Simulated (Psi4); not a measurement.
**C2H6AlCl (dimethylaluminum chloride): B3LYP/3-21G**

Aim: the vertical singlet–triplet gap of C2H6AlCl (dimethylaluminum chloride) at B3LYP/3-21G, from 2 runs. 

Program for the calculation: Psi4 1.11.

## (1) The molecule

C2H6AlCl has 10 atoms, charge 0, and is taken as a singlet. As SMILES, `[CH3][Al]([CH3])[Cl]`. The shape is that of a PBE0-D4/def2-TZVP optimisation.

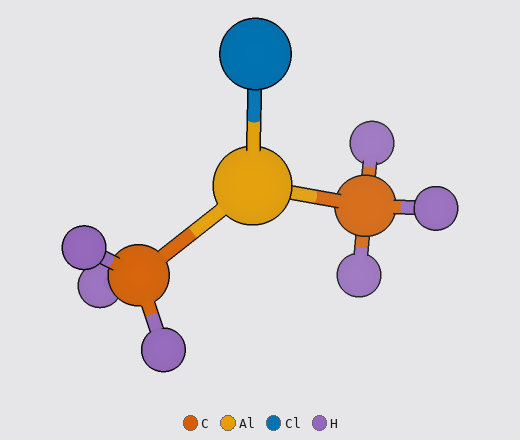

The structure, seen from a chosen angle (carbon orange, aluminium amber, chlorine blue, hydrogen purple).

## (2) The energy at B3LYP/3-21G

The input, job.in:

```
memory 1600 MB

molecule system {
  0 1
  C     -0.517700     1.358200    -0.989200
  Al    -0.252300    -0.446600    -0.322400
  C      0.742200    -0.932200     1.273500
  Cl    -1.112300    -2.038200    -1.415400
  H     -1.121400     1.383800    -1.898300
  H     -1.010200     1.981400    -0.235400
  H      0.443800     1.835600    -1.206000
  H      0.102400    -1.471200     1.979300
  H      1.158700    -0.063300     1.788800
  H      1.566900    -1.607500     1.025200
  symmetry c1
}

set {
  basis                3-21G
  puream               true
  scf_type             pk
  dft_radial_points    99
  dft_spherical_points 590
}

energy('b3lyp')
```

Started as:

```
$ psi4 job.in job.out -n 1
```

job.out:

```text
[...]
  Running in c1 symmetry.
[...]
  Nuclear repulsion =  189.762243294910661
[...]
  Multiplicity = 1
[...]
  Nalpha       = 24
  Nbeta        = 24
[...]
    Number of basis functions: 56
[...]
   @RKS iter   1:  -778.21452900161717   -3.17549e-01   1.55939e-02 ADIIS/DIIS
[...]
   @RKS iter   8:  -778.59409741451657   -2.86514e-09   7.03098e-07 DIIS
[...]
    Orbital Energies [Eh]
    ---------------------
    Doubly Occupied:
       1A   -100.790979     2A    -55.669086     3A    -10.103316
       4A    -10.103019     5A     -9.360437     6A     -7.128843
       7A     -7.124070     8A     -7.122995     9A     -4.132212
      10A     -2.683409    11A     -2.681482    12A     -2.676775
      13A     -0.802949    14A     -0.692991    15A     -0.684162
      16A     -0.414685    17A     -0.407064    18A     -0.406520
      19A     -0.400884    20A     -0.399240    21A     -0.327264
      22A     -0.324212    23A     -0.319236    24A     -0.280484
[...]
  @RKS Final Energy:  -778.59409741451657
   => Energetics <=
    Nuclear Repulsion Energy =            189.7622432949106610
    One-Electron Energy =               -1452.1608694071123864
    Two-Electron Energy =                 532.1544869713709431
    DFT Exchange-Correlation Energy =     -48.3499582736856794
    Empirical Dispersion Energy =           0.0000000000000000
    VV10 Nonlocal Energy =                  0.0000000000000000
    Total Energy =                       -778.5940974145165683
[...]
 Multipole Moments:
 ------------------------------------------------------------------------------------
     Multipole            Electronic (a.u.)      Nuclear  (a.u.)        Total (a.u.)
 ------------------------------------------------------------------------------------
 L = 1.  Multiply by 2.5417464519 to convert [e a0] to [Debye]
 Dipole X            :         -3.5577980            4.0419775            0.4841795
 Dipole Y            :         -6.4570691            7.3400190            0.8829500
 Dipole Z            :         -4.5327295            5.1492524            0.6165229
 Magnitude           :                                                    1.1807332
[...]
```

Run time: 12 s. Hardware: 1 thread of Intel Xeon Platinum 8259CL at 2.50GHz (Skylake/Cascade Lake), shared host; peak memory 0.9 GiB.

## (3) The triplet

The input, job.dat:

```
memory 1.6 GB

molecule {
  0 3
  C     -0.517700     1.358200    -0.989200
  Al    -0.252300    -0.446600    -0.322400
  C      0.742200    -0.932200     1.273500
  Cl    -1.112300    -2.038200    -1.415400
  H     -1.121400     1.383800    -1.898300
  H     -1.010200     1.981400    -0.235400
  H      0.443800     1.835600    -1.206000
  H      0.102400    -1.471200     1.979300
  H      1.158700    -0.063300     1.788800
  H      1.566900    -1.607500     1.025200
  symmetry c1
}

set globals {
  basis 3-21G
  reference uks
  puream true
  scf_type pk
  dft_radial_points 99
  dft_spherical_points 590
  maxiter 100
}

energy_value, wavefunction = energy('b3lyp', return_wfn=True)
print_variables()
```

Started as:

```
$ psi4 job.dat job.out -n 1
```

job.out:

```text
[...]
  Running in c1 symmetry.
[...]
  Nuclear repulsion =  189.762243294910661
[...]
  Multiplicity = 3
[...]
  Nalpha       = 25
  Nbeta        = 23
[...]
    Number of basis functions: 56
[...]
   @UKS iter   1:  -777.94464660147719   -4.76664e-02   1.56328e-02 ADIIS/DIIS
[...]
   @UKS iter  11:  -778.39691070889364   -1.00601e-08   1.61046e-07 DIIS
[...]
   @S^2 Observed:                2.002691855E+00
[...]
    Orbital Energies [Eh]
    ---------------------
    Alpha Occupied:
       1A   -100.807858     2A    -55.643138     3A    -10.153876
       4A    -10.153753     5A     -9.376659     6A     -7.144485
       7A     -7.143657     8A     -7.138161     9A     -4.111093
      10A     -2.661123    11A     -2.660967    12A     -2.658604
      13A     -0.816248    14A     -0.730549    15A     -0.722307
      16A     -0.441525    17A     -0.434896    18A     -0.434225
      19A     -0.432519    20A     -0.428128    21A     -0.355367
      22A     -0.352546    23A     -0.327600    24A     -0.321553
      25A     -0.088633
    Alpha Virtual:
[...]
  @UKS Final Energy:  -778.39691070889364
   => Energetics <=
    Nuclear Repulsion Energy =            189.7622432949106610
    One-Electron Energy =               -1451.4468271706043652
    Two-Electron Energy =                 531.5704097081542159
    DFT Exchange-Correlation Energy =     -48.2827365413540974
    Empirical Dispersion Energy =           0.0000000000000000
    VV10 Nonlocal Energy =                  0.0000000000000000
    Total Energy =                       -778.3969107088936425
  UHF NO Occupations:
  HONO-2 :   23  A 1.9993671
  HONO-1 :   24  A 1.0000000
[...]
 Multipole Moments:
 ------------------------------------------------------------------------------------
     Multipole            Electronic (a.u.)      Nuclear  (a.u.)        Total (a.u.)
 ------------------------------------------------------------------------------------
 L = 1.  Multiply by 2.5417464519 to convert [e a0] to [Debye]
 Dipole X            :         -3.4805150            4.0419775            0.5614625
 Dipole Y            :         -6.3308729            7.3400190            1.0091461
 Dipole Z            :         -4.4370417            5.1492524            0.7122107
 Magnitude           :                                                    1.3567830
[...]
```

Wall time 24 s (1 thread of Intel Xeon Platinum 8259CL at 2.50GHz (Skylake/Cascade Lake), shared host); peak memory 0.9 GiB.

## (4) Summary of results

Level: B3LYP/3-21G.

| quantity | value |
| --- | --- |
| singlet: total energy | -778.59410 Eh |
| singlet: dipole moment | 3.00 D |
| singlet: HOMO energy | -7.63 eV |
| singlet: LUMO energy | -0.94 eV |
| singlet: HOMO–LUMO gap | 6.69 eV |
| triplet: total energy | -778.39691 Eh |
| triplet: dipole moment | 3.45 D |
| triplet: HOMO energy (highest over α and β) | -2.41 eV |
| triplet: ⟨S²⟩ | 2.003 |
| vertical energy of the triplet above the singlet | 5.366 eV |

In words: At this shape the triplet lies 5.37 eV (124 kcal/mol) above the singlet.
